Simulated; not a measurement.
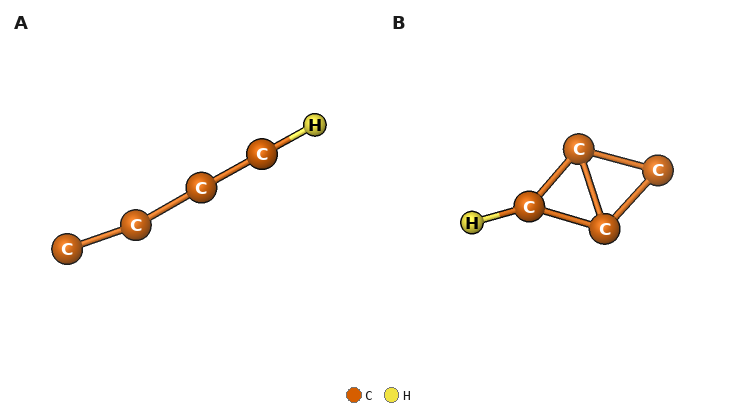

2 stationary structures of one formula. The species is neutral and a spin doublet. Geometries: PBE0-D4/def2-TZVP. Electronic energies: UHF-CCSD(T) (frozen core)/def2-TZVPP, without zero-point energy. No frequency run is at hand to confirm each as a minimum.

> Rank them by energy, lowest first.

A is lowest; B lies 70.8 kJ/mol above it (C2v).

Give E(B) − E(A) in kJ/mol at these levels too: UHF-CCSD(T) (frozen core)/def2-TZVPP; PBE0-D4/def2-TZVP; PBE0-D4/def2-TZVPP; ωB97M-V/def2-TZVPP; B3LYP-D4/def2-TZVPP; r2SCAN-D4/def2-TZVPP; PBE-D4/def2-TZVPP.

```tsv
level	E(B) − E(A) (kJ/mol)
UHF-CCSD(T) (frozen core)/def2-TZVPP	+70.8
PBE0-D4/def2-TZVP	+86.8
PBE0-D4/def2-TZVPP	+86.8
ωB97M-V/def2-TZVPP	+97.7
B3LYP-D4/def2-TZVPP	+134.1
r2SCAN-D4/def2-TZVPP	+95.4
PBE-D4/def2-TZVPP	+103.2
```

The determinant isn't a pure spin state (⟨S²⟩ up to 1.99).

Run times: 14 timed runs behind this (inputs of 5 atoms) needed 1.6 to 30 s of wall time each (median 6.3 s), on 2 threads of Arm Neoverse V2. The hosts were shared with other jobs. The program was a development build.
